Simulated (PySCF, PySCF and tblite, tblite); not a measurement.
# C5H10F2Si: conformers and averaged spectra

Aim: find the conformers of C5H10F2Si (`FC(F)[C@@H]1CCC[SiH2]1`), weigh them, and average their properties.

Computed with tblite 0.8.0 (tight binding) and PySCF 2.14.0 (DFT, with response routines of our own); each step states its level. Atoms count from 0 throughout.

### Step 1. The molecule as given

18 atoms, charge 0, multiplicity 1; geometry from: MMFF94s geometry.

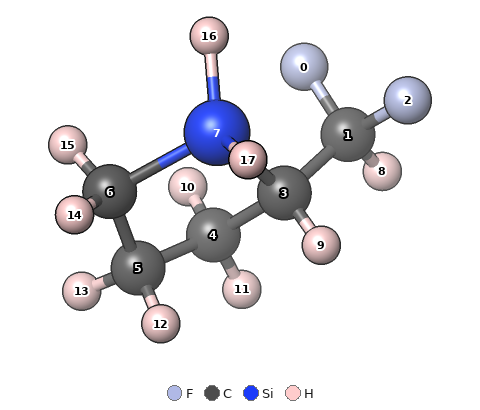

The starting geometry (fluorine light blue, carbon dark grey, silicon blue, hydrogen pink), atoms numbered.

### Step 2. GFN2-xTB relaxation, conformer 1

The job: settings as JSON, then the geometry in Å.

```
{"job": {"xc": "GFN2-xTB", "basis": "xTB", "kind": "relax"}, "charge": 0, "multiplicity": 1}
F     -1.860400     0.714400     1.713200
C     -2.097300    -0.190900     0.729100
F     -3.104600     0.267800    -0.016500
C     -0.857700    -0.386500    -0.121200
C      0.346000    -0.932500     0.709000
C      1.618300    -0.684000    -0.121400
C      1.636900     0.801400    -0.543200
Si    -0.186700     1.227800    -0.936500
H     -2.409800    -1.132400     1.210100
H     -1.085500    -1.085100    -0.930700
H      0.426600    -0.414900     1.664900
H      0.217900    -2.001300     0.916400
H      1.614200    -1.326200    -0.997700
H      2.524400    -0.930200     0.456600
H      2.286800     0.978500    -1.396800
H      1.963200     1.428500     0.306300
H     -0.602400     2.473600    -0.247500
H     -0.438500     1.198200    -2.405700
```

Run with:

```
$ OMP_NUM_THREADS=1 python ens_run.py task.json out
```

One launch serves the whole session.

What it wrote:

```text
step      E/eV     max force
  0    -734.86785    1.226
  1    -734.91449    0.399
  2    -734.93392    0.285
  3    -734.94328    0.251
  4    -734.94706    0.123
  5    -734.95034    0.129
  6    -734.95366    0.206
  7    -734.95688    0.201
  8    -734.95856    0.100
  9    -734.95934    0.063
 10    -734.95992    0.061
 11    -734.96049    0.077
 12    -734.96092    0.052
 13    -734.96119    0.040
 14    -734.96119    0.040
 15    -734.96129    0.037
 16    -734.96158    0.025
 17    -734.96164    0.024
 18    -734.96185    0.032
 19    -734.96196    0.035
 20    -734.96214    0.034
 21    -734.96230    0.028
 22    -734.96246    0.027
 23    -734.96257    0.026
 24    -734.96266    0.024
 25    -734.96275    0.020
 26    -734.96284    0.019
 27    -734.96290    0.018
 28    -734.96295    0.016
 29    -734.96299    0.013
 30    -734.96302    0.013
 31    -734.96305    0.011
 32    -734.96308    0.013
 33    -734.96310    0.013
 34    -734.96314    0.013
 35    -734.96317    0.013
 36    -734.96320    0.011
 37    -734.96322    0.010
 38    -734.96324    0.010
 39    -734.96326    0.010
 40    -734.96329    0.012
 41    -734.96331    0.014
 42    -734.96335    0.017
 43    -734.96339    0.015
 44    -734.96342    0.011
 45    -734.96343    0.009
 46    -734.96345    0.009
 47    -734.96347    0.010
 48    -734.96348    0.009
 49    -734.96349    0.006
 50    -734.96350    0.006
 51    -734.96351    0.008
 52    -734.96352    0.009
 53    -734.96353    0.007
 54    -734.96353    0.005
 55    -734.96354    0.005
 56    -734.96354    0.005
 57    -734.96355    0.005
 58    -734.96355    0.005
 59    -734.96355    0.005
 60    -734.96356    0.004
```

Wall time 0.43 s (1 thread of Arm Neoverse V1, shared host).

Relaxing gained 0.096 eV and moved the atoms by 0.05 Å on average (rms).

GFN2-xTB relaxation, conformer 2:

The job: settings as JSON, then the geometry in Å.

```
{"job": {"xc": "GFN2-xTB", "basis": "xTB", "kind": "relax"}, "charge": 0, "multiplicity": 1}
F      3.020300     0.850600     0.011000
C      2.185100    -0.200600    -0.214100
F      2.768300    -1.264500     0.436200
C      0.832100     0.079300     0.396300
C     -0.115600    -1.153800     0.329000
C     -1.558200    -0.651500     0.524100
C     -1.789500     0.524800    -0.447900
Si    -0.126600     1.489300    -0.480500
H      2.168400    -0.420800    -1.276500
H      0.941500     0.367600     1.458800
H     -0.037600    -1.643100    -0.660300
H      0.146900    -1.900300     1.081600
H     -1.684700    -0.311100     1.573500
H     -2.276400    -1.451400     0.350200
H     -2.623200     1.163300    -0.115800
H     -2.004000     0.146100    -1.438100
H      0.331900     1.671000    -1.879700
H     -0.187400     2.711200     0.340600
```

What it wrote:

```text
step      E/eV     max force
  0    -734.84979    1.362
  1    -734.89652    0.362
  2    -734.91366    0.320
  3    -734.92296    0.192
  4    -734.92653    0.112
  5    -734.92944    0.146
  6    -734.93282    0.215
  7    -734.93606    0.183
  8    -734.93774    0.095
  9    -734.93847    0.068
 10    -734.93902    0.063
 11    -734.93965    0.087
 12    -734.94023    0.075
 13    -734.94066    0.051
 14    -734.94098    0.050
 15    -734.94130    0.054
 16    -734.94164    0.059
 17    -734.94196    0.047
 18    -734.94226    0.044
 19    -734.94260    0.052
 20    -734.94304    0.064
 21    -734.94355    0.069
 22    -734.94405    0.048
 23    -734.94445    0.048
 24    -734.94480    0.060
 25    -734.94513    0.055
 26    -734.94543    0.045
 27    -734.94568    0.040
 28    -734.94568    0.040
 29    -734.94580    0.036
 30    -734.94615    0.026
 31    -734.94625    0.028
 32    -734.94650    0.030
 33    -734.94665    0.032
 34    -734.94684    0.034
 35    -734.94698    0.029
 36    -734.94710    0.023
 37    -734.94720    0.021
 38    -734.94729    0.021
 39    -734.94737    0.023
 40    -734.94746    0.022
 41    -734.94755    0.023
 42    -734.94764    0.023
 43    -734.94773    0.027
 44    -734.94783    0.031
 45    -734.94791    0.030
 46    -734.94799    0.026
 47    -734.94807    0.021
 48    -734.94816    0.022
 49    -734.94825    0.021
 50    -734.94833    0.018
 51    -734.94838    0.017
 52    -734.94845    0.018
 53    -734.94852    0.021
 54    -734.94860    0.021
 55    -734.94868    0.022
 56    -734.94877    0.021
 57    -734.94885    0.019
 58    -734.94891    0.019
 59    -734.94896    0.016
 60    -734.94899    0.014
 61    -734.94901    0.011
 62    -734.94904    0.011
 63    -734.94906    0.012
 64    -734.94908    0.014
 65    -734.94910    0.014
 66    -734.94912    0.009
 67    -734.94913    0.007
 68    -734.94914    0.005
 69    -734.94914    0.004
 70    -734.94914    0.002
```

Run time: 0.47 s. Hardware: 1 thread of Arm Neoverse V1, shared host.

Relaxing gained 0.099 eV and moved the atoms by 0.09 Å on average (rms).

### Step 3. GFN2-xTB relaxation, conformer 3

The job: settings as JSON, then the geometry in Å.

```
{"job": {"xc": "GFN2-xTB", "basis": "xTB", "kind": "relax"}, "charge": 0, "multiplicity": 1}
F      1.413800    -0.303800     1.719300
C      1.963200    -0.209700     0.482900
F      2.684800    -1.357700     0.299100
C      0.916800    -0.050400    -0.603100
C      0.085100     1.241700    -0.431400
C     -1.112200     0.973700     0.490500
C     -1.810900    -0.303400     0.006800
Si    -0.400600    -1.467500    -0.561300
H      2.676900     0.620200     0.497200
H      1.406100    -0.076000    -1.568700
H      0.697000     2.068300    -0.066200
H     -0.299300     1.546800    -1.420600
H     -1.809100     1.820800     0.503400
H     -0.751500     0.846200     1.521700
H     -2.459800    -0.075700    -0.844000
H     -2.418000    -0.756400     0.815200
H     -0.111500    -2.522700     0.439000
H     -0.679600    -1.988100    -1.934100
```

What it wrote:

```text
step      E/eV     max force
  0    -734.86482    0.834
  1    -734.89625    0.407
  2    -734.91811    0.255
  3    -734.92499    0.167
  4    -734.92916    0.123
  5    -734.93301    0.176
  6    -734.93696    0.171
  7    -734.93935    0.100
  8    -734.94046    0.063
  9    -734.94103    0.052
 10    -734.94152    0.057
 11    -734.94202    0.055
 12    -734.94251    0.052
 13    -734.94295    0.046
 14    -734.94333    0.051
 15    -734.94368    0.052
 16    -734.94401    0.045
 17    -734.94432    0.039
 18    -734.94432    0.039
 19    -734.94446    0.030
 20    -734.94472    0.027
 21    -734.94482    0.027
 22    -734.94507    0.037
 23    -734.94526    0.035
 24    -734.94548    0.037
 25    -734.94568    0.033
 26    -734.94591    0.035
 27    -734.94616    0.036
 28    -734.94640    0.036
 29    -734.94664    0.040
 30    -734.94692    0.047
 31    -734.94722    0.051
 32    -734.94747    0.038
 33    -734.94768    0.032
 34    -734.94787    0.038
 35    -734.94810    0.035
 36    -734.94833    0.032
 37    -734.94849    0.029
 38    -734.94859    0.024
 39    -734.94868    0.027
 40    -734.94876    0.023
 41    -734.94883    0.017
 42    -734.94888    0.020
 43    -734.94892    0.016
 44    -734.94896    0.013
 45    -734.94898    0.014
 46    -734.94901    0.013
 47    -734.94904    0.016
 48    -734.94908    0.016
 49    -734.94913    0.015
 50    -734.94916    0.011
 51    -734.94919    0.012
 52    -734.94921    0.013
 53    -734.94923    0.014
 54    -734.94925    0.012
 55    -734.94927    0.009
 56    -734.94928    0.009
 57    -734.94928    0.006
 58    -734.94929    0.005
 59    -734.94929    0.002
```

It took 0.41 s on 1 thread of Arm Neoverse V1, shared host.

Relaxing gained 0.084 eV and moved the atoms by 0.07 Å on average (rms).

GFN2-xTB relaxation, conformer 4:

The job: settings as JSON, then the geometry in Å.

```
{"job": {"xc": "GFN2-xTB", "basis": "xTB", "kind": "relax"}, "charge": 0, "multiplicity": 1}
F      2.966200     0.495600    -0.337700
C      1.899500    -0.321600    -0.581700
F      2.417600    -1.591400    -0.556000
C      0.886600    -0.174600     0.539400
C     -0.283900    -1.195800     0.426000
C     -1.347200    -0.610300    -0.533000
C     -1.656900     0.826000    -0.066300
Si     0.029000     1.554700     0.507000
H      1.516400    -0.121600    -1.570600
H      1.382000    -0.312600     1.519000
H      0.061200    -2.173400     0.065100
H     -0.742200    -1.356300     1.407100
H     -2.255000    -1.221100    -0.523300
H     -0.951100    -0.597000    -1.559900
H     -2.340100     0.809600     0.798100
H     -2.112700     1.419200    -0.848200
H      0.606400     2.420400    -0.547500
H     -0.084500     2.156600     1.850800
```

What it wrote:

```text
step      E/eV     max force
  0    -734.82990    1.590
  1    -734.88358    0.414
  2    -734.90465    0.387
  3    -734.91548    0.253
  4    -734.92016    0.151
  5    -734.92401    0.182
  6    -734.92785    0.253
  7    -734.93114    0.195
  8    -734.93259    0.087
  9    -734.93321    0.054
 10    -734.93375    0.070
 11    -734.93442    0.097
 12    -734.93508    0.080
 13    -734.93558    0.068
 14    -734.93597    0.067
 15    -734.93637    0.061
 16    -734.93682    0.070
 17    -734.93724    0.058
 18    -734.93762    0.053
 19    -734.93800    0.060
 20    -734.93842    0.061
 21    -734.93887    0.059
 22    -734.93930    0.057
 23    -734.93973    0.057
 24    -734.94025    0.079
 25    -734.94085    0.081
 26    -734.94136    0.060
 27    -734.94172    0.043
 28    -734.94198    0.039
 29    -734.94198    0.039
 30    -734.94209    0.035
 31    -734.94246    0.037
 32    -734.94257    0.036
 33    -734.94272    0.023
 34    -734.94280    0.029
 35    -734.94290    0.032
 36    -734.94299    0.027
 37    -734.94307    0.023
 38    -734.94316    0.022
 39    -734.94325    0.029
 40    -734.94334    0.026
 41    -734.94342    0.020
 42    -734.94349    0.020
 43    -734.94357    0.026
 44    -734.94365    0.028
 45    -734.94373    0.025
 46    -734.94379    0.016
 47    -734.94384    0.019
 48    -734.94389    0.022
 49    -734.94395    0.021
 50    -734.94402    0.023
 51    -734.94409    0.021
 52    -734.94415    0.020
 53    -734.94421    0.018
 54    -734.94425    0.016
 55    -734.94429    0.014
 56    -734.94433    0.021
 57    -734.94438    0.023
 58    -734.94442    0.017
 59    -734.94445    0.010
 60    -734.94446    0.009
 61    -734.94447    0.009
 62    -734.94449    0.013
 63    -734.94452    0.014
 64    -734.94454    0.011
 65    -734.94457    0.010
 66    -734.94459    0.011
 67    -734.94461    0.010
 68    -734.94462    0.008
 69    -734.94463    0.007
 70    -734.94464    0.006
 71    -734.94464    0.006
 72    -734.94465    0.005
 73    -734.94465    0.004
```

Run time: 0.49 s. Hardware: 1 thread of Arm Neoverse V1, shared host.

Gain 0.115 eV; displacement 0.09 Å root mean square.

### Step 4. GFN2-xTB relaxation, conformer 5

The job: settings as JSON, then the geometry in Å.

```
{"job": {"xc": "GFN2-xTB", "basis": "xTB", "kind": "relax"}, "charge": 0, "multiplicity": 1}
F      2.906500    -0.689200    -0.867500
C      2.205200     0.207200    -0.114600
F      2.110700     1.332600    -0.837100
C      0.841700    -0.357700     0.200300
C     -0.039100    -0.558400    -1.046800
C     -1.504000    -0.696100    -0.596300
C     -1.811000     0.484500     0.347600
Si    -0.209200     0.744400     1.377200
H      2.806900     0.417600     0.790500
H      0.952200    -1.340400     0.704600
H      0.044600     0.303600    -1.730400
H      0.276800    -1.445000    -1.614100
H     -1.633100    -1.647100    -0.054000
H     -2.180900    -0.700700    -1.449800
H     -2.677900     0.277300     0.990300
H     -2.013000     1.390500    -0.215500
H      0.222100     2.160400     1.381100
H     -0.307400     0.122900     2.722700
```

What it wrote:

```text
step      E/eV     max force
  0    -734.84399    0.888
  1    -734.87991    0.357
  2    -734.89811    0.246
  3    -734.90511    0.174
  4    -734.90886    0.121
  5    -734.91187    0.138
  6    -734.91545    0.212
  7    -734.91832    0.154
  8    -734.91961    0.065
  9    -734.92015    0.055
 10    -734.92064    0.088
 11    -734.92121    0.100
 12    -734.92173    0.073
 13    -734.92208    0.053
 14    -734.92233    0.064
 15    -734.92263    0.074
 16    -734.92301    0.062
 17    -734.92343    0.053
 18    -734.92381    0.061
 19    -734.92415    0.064
 20    -734.92455    0.068
 21    -734.92507    0.056
 22    -734.92567    0.056
 23    -734.92622    0.048
 24    -734.92658    0.058
 25    -734.92681    0.048
 26    -734.92703    0.032
 27    -734.92703    0.032
 28    -734.92713    0.027
 29    -734.92733    0.024
 30    -734.92741    0.024
 31    -734.92769    0.027
 32    -734.92785    0.030
 33    -734.92796    0.032
 34    -734.92804    0.028
 35    -734.92814    0.020
 36    -734.92822    0.020
 37    -734.92829    0.016
 38    -734.92834    0.019
 39    -734.92839    0.019
 40    -734.92845    0.017
 41    -734.92850    0.015
 42    -734.92854    0.016
 43    -734.92858    0.016
 44    -734.92862    0.016
 45    -734.92866    0.017
 46    -734.92871    0.018
 47    -734.92875    0.020
 48    -734.92881    0.018
 49    -734.92884    0.012
 50    -734.92887    0.011
 51    -734.92889    0.011
 52    -734.92892    0.013
 53    -734.92895    0.014
 54    -734.92899    0.014
 55    -734.92901    0.011
 56    -734.92903    0.008
 57    -734.92905    0.009
 58    -734.92907    0.010
 59    -734.92909    0.012
 60    -734.92910    0.010
 61    -734.92911    0.009
 62    -734.92912    0.006
 63    -734.92913    0.005
 64    -734.92913    0.004
```

It took 0.43 s on 1 thread of Arm Neoverse V1, shared host.

Relaxing gained 0.085 eV and moved the atoms by 0.08 Å on average (rms).

GFN2-xTB relaxation, conformer 6:

The job: settings as JSON, then the geometry in Å.

```
{"job": {"xc": "GFN2-xTB", "basis": "xTB", "kind": "relax"}, "charge": 0, "multiplicity": 1}
F      2.828100    -0.780000     0.706200
C      2.035300    -0.095500    -0.185600
F      1.709700    -0.988000    -1.140700
C      0.808600     0.430600     0.538400
C     -0.122800    -0.711600     1.067500
C     -1.132100    -1.080000    -0.047700
C     -1.739700     0.226500    -0.594900
Si    -0.307700     1.493900    -0.592300
H      2.649200     0.691600    -0.623000
H      1.130100     1.027400     1.405200
H      0.446600    -1.588900     1.381100
H     -0.682400    -0.354600     1.938300
H     -1.915100    -1.739300     0.351600
H     -0.612800    -1.623000    -0.852800
H     -2.530400     0.588900     0.083800
H     -2.168600     0.081400    -1.576100
H      0.302200     1.671300    -1.931700
H     -0.707100     2.755600     0.060900
```

What it wrote:

```text
step      E/eV     max force
  0    -734.81736    1.156
  1    -734.85766    0.420
  2    -734.87634    0.291
  3    -734.88363    0.247
  4    -734.88850    0.155
  5    -734.89185    0.143
  6    -734.89537    0.175
  7    -734.89782    0.146
  8    -734.89894    0.075
  9    -734.89944    0.048
 10    -734.89990    0.066
 11    -734.90044    0.079
 12    -734.90098    0.075
 13    -734.90143    0.072
 14    -734.90179    0.074
 15    -734.90217    0.068
 16    -734.90262    0.067
 17    -734.90306    0.053
 18    -734.90344    0.062
 19    -734.90380    0.068
 20    -734.90425    0.065
 21    -734.90488    0.084
 22    -734.90568    0.082
 23    -734.90652    0.062
 24    -734.90727    0.072
 25    -734.90797    0.065
 26    -734.90870    0.070
 27    -734.90940    0.069
 28    -734.90989    0.041
 29    -734.91018    0.032
 30    -734.91018    0.032
 31    -734.91031    0.028
 32    -734.91066    0.024
 33    -734.91073    0.023
 34    -734.91088    0.019
 35    -734.91094    0.016
 36    -734.91101    0.017
 37    -734.91107    0.018
 38    -734.91113    0.020
 39    -734.91117    0.017
 40    -734.91121    0.014
 41    -734.91124    0.013
 42    -734.91127    0.013
 43    -734.91129    0.012
 44    -734.91131    0.012
 45    -734.91133    0.012
 46    -734.91135    0.010
 47    -734.91136    0.009
 48    -734.91137    0.008
 49    -734.91137    0.007
 50    -734.91138    0.008
 51    -734.91139    0.007
 52    -734.91141    0.010
 53    -734.91142    0.012
 54    -734.91144    0.009
 55    -734.91145    0.008
 56    -734.91146    0.007
 57    -734.91147    0.008
 58    -734.91149    0.011
 59    -734.91150    0.010
 60    -734.91152    0.006
 61    -734.91152    0.006
 62    -734.91153    0.006
 63    -734.91153    0.005
 64    -734.91154    0.006
 65    -734.91154    0.004
 66    -734.91155    0.005
 67    -734.91155    0.005
 68    -734.91156    0.005
 69    -734.91156    0.003
```

Run time: 0.46 s. Hardware: 1 thread of Arm Neoverse V1, shared host.

Relaxing gained 0.094 eV and moved the atoms by 0.10 Å on average (rms).

(Continued in part 2 of 4.)
